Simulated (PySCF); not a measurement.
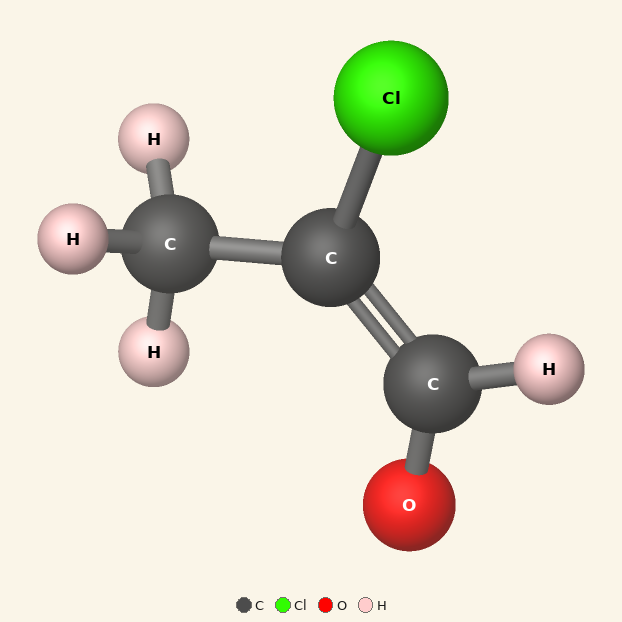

Charge −1, singlet. The computed structure is the end point of a PBE0-D3(BJ)/def2-SVP optimisation. No frequency run is at hand to confirm it as a minimum. Method: PBE0/def2-TZVPD, gas phase (PySCF 2.14.0).

Computed properties:

The species is C₃H₄ClO⁻ (`C/C(Cl)=C\[O-]`).
- HOMO energy (Kohn–Sham orbital): −0.03 eV
- mean static polarisability: 73.3 bohr³

Run time: the TDDFT PBE0/def2-TZVPD run behind this (9 atoms in its input) took 26 s (wall time) on one thread (processor not recorded).
